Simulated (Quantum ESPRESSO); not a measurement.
# Electron bands of PbI₂

A single layer of PbI₂ with a hexagonal cell, 3.7 Å from its lowest to its highest nuclei, a = 4.672 Å in the plane. These bands were calculated in Quantum ESPRESSO with the PBE functional (a plane-wave cutoff of 1034 eV). Dots are the computed points. Zero is the top of the valence band.

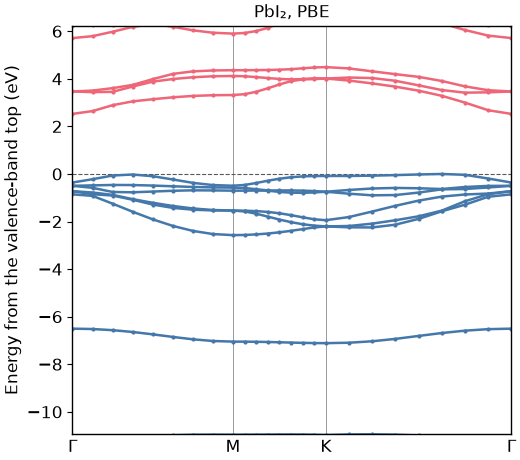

Along this path the valence-band top lies between Γ and K (about 37 % of the way from Γ) and the conduction-band bottom at Γ. That makes an indirect gap of 2.53 eV. Vertical transitions start at 2.86 eV, between Γ and M (about 13 % of the way from Γ). The uppermost set of filled bands, six in number, spans 2.6 eV on these lines. A gap of 3.9 eV parts them from the next set. PBE as a rule gives too small a gap, so the measured one is probably larger. Spin–orbit coupling is left out.

| point | highest filled (eV) | lowest empty (eV) | difference (eV) |
| --- | --- | --- | --- |
| Γ | −0.36 | 2.53 | 2.89 |
| M | −0.49 | 3.32 | 3.81 |
| K | −0.08 | 4.01 | 4.10 |

Wall times in the study that this comes from, which may hold more runs than are used here (Quantum ESPRESSO's pw.x, PBE, PbI2, 3 atoms, cutoff 76 Ry), all on 8 MPI ranks of AMD EPYC 7R43 (Zen 3), shared host:

| run | k-mesh | wall time |
| --- | --- | --- |
| SCF | 9×9×1 | 63 s |
| bands at fixed density | – | 24 s |

Each time is that of one step. Some steps read the files of earlier runs, which need not all be listed here.

[This study's Quantum ESPRESSO runs used version 7.5.]
